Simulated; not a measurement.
## Electronic structure of ClFHOSi2 (doublet) in real space

```json
{"atom": "Cl", "x (Å)": "4.2590", "y (Å)": "-0.8005", "z (Å)": "0.3846"}
{"atom": "F", "x (Å)": "-0.7285", "y (Å)": "0.1494", "z (Å)": "2.2155"}
{"atom": "O", "x (Å)": "1.7384", "y (Å)": "0.3119", "z (Å)": "1.6535"}
{"atom": "Si", "x (Å)": "0.6075", "y (Å)": "0.9846", "z (Å)": "2.6677"}
{"atom": "Si", "x (Å)": "2.1952", "y (Å)": "-0.7809", "z (Å)": "0.4805"}
{"atom": "H", "x (Å)": "1.6739", "y (Å)": "-0.3079", "z (Å)": "-0.8420"}
```

Geometry: PBE0-D3(BJ)/def2-SVP.

These are results of an electronic-structure code, isolated molecule in a Gaussian basis; Kohn-Sham density functional theory, functional PBE0, not measurements.

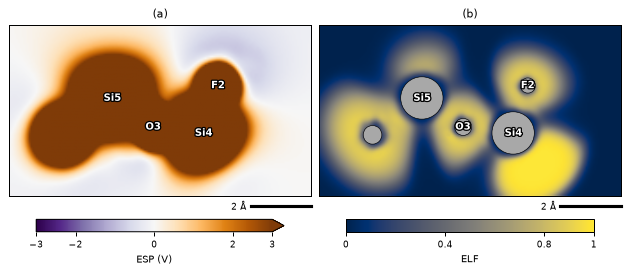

Figure 1. (a) electrostatic potential; (b) ELF on the plane of atoms F2, Si4 and O3. Grey discs cover the atomic cores in the ELF map.

Q: Interpret the plot.

A:
- The section cuts through F, O and Si sites.
- Si–F (1.64 Å): the ELF peaks at about 0.85 in the valence shell of F, 0.6 Å from its nucleus, and is about 0.55 at the midpoint.
- Si–O (1.66 Å): the ELF peaks at about 0.85 between the atoms (a polar covalent bond).
- The ELF also peaks beside Si4, Cl1, O3 and F2, away from the bonds: non-bonding electrons, paired or unpaired.
- In this plane, outside the dense part of the molecule, the potential is most negative (−0.8 V) near F2.

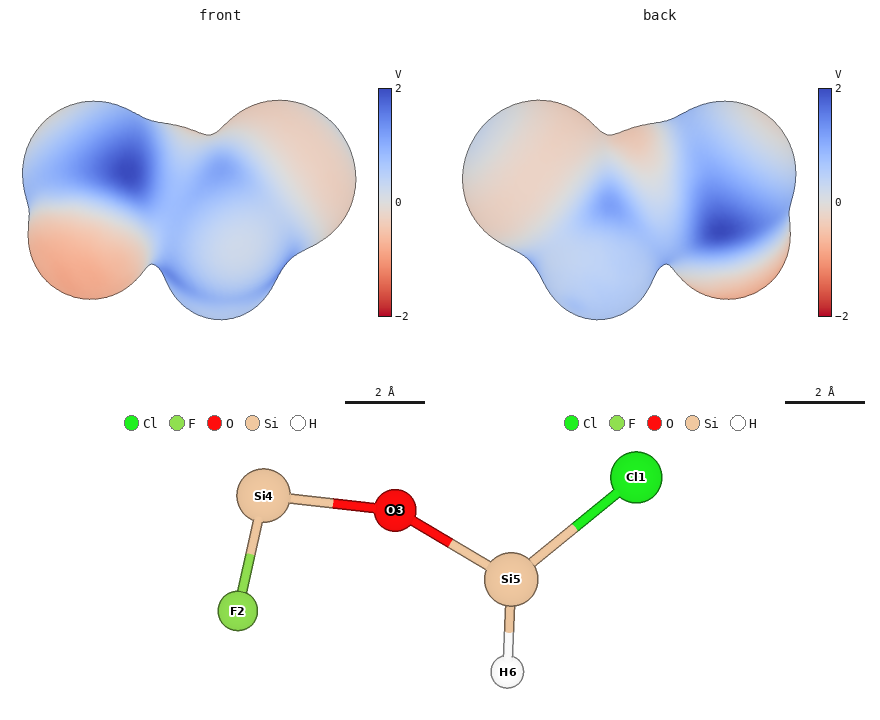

Figure 2. The electrostatic potential painted on the density surface at 0.002 e/bohr³, seen from the front and from behind; the colour scale runs from red (negative) to blue (positive). The bare structure is drawn below in the same view.

Q: Which sites attract a positive test charge, and which a negative one?

A: A positive charge is drawn to the negative regions and a negative charge to the positive ones. The most negative region (about −0.8 V) lies over F2, the most positive (about +1.9 V) over Si4. Cl1 shows a σ-hole: about +0.2 V at the tip opposite its bond, against about −0.2 V on its flanks.

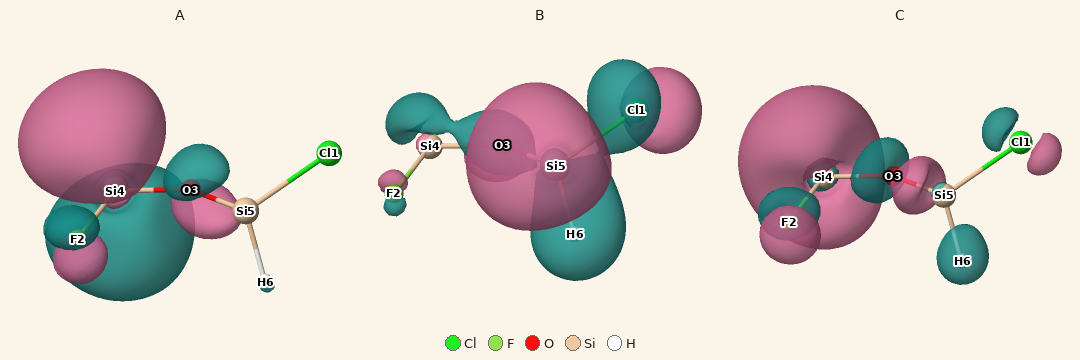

Figure 3. Three frontier orbitals at ±0.08 Å⁻³ᐟ² (teal and pink are the two phases), in no order.

Q: Order the three orbitals by energy and name them. All are α orbitals.

A: C is the HOMO−1 (α) (−8.20 eV). It lies mainly on Si4 (about 75 %), F2 (about 10 %) and O3 (about 10 %). B is the HOMO (α) (−6.62 eV). Its weight (Hirshfeld) is mainly on Si5 (about 65 %), Cl1 (about 15 %), H6 (about 10 %) and O3 (about 10 %). A is the LUMO (α) (−2.11 eV). By Hirshfeld shares it lies mainly on Si4 (about 85 %), O3 (about 10 %) and F2 (about 5 %).

Q: What is the gap between the highest occupied and lowest empty α orbitals?

A: 4.51 eV between the orbital energies.

Time and hardware: the run behind this (6 atoms in its input) needed 9.6 s (wall time) on 2 threads of Intel Xeon 6975P-C (Granite Rapids). Command: `dft run input.yaml --threads 2 --pin off --max-ram 4350MiB --events-out events.jsonl --progress --plain --runs-dir runs`. The host was shared, so the time is rough. The program was a development build.
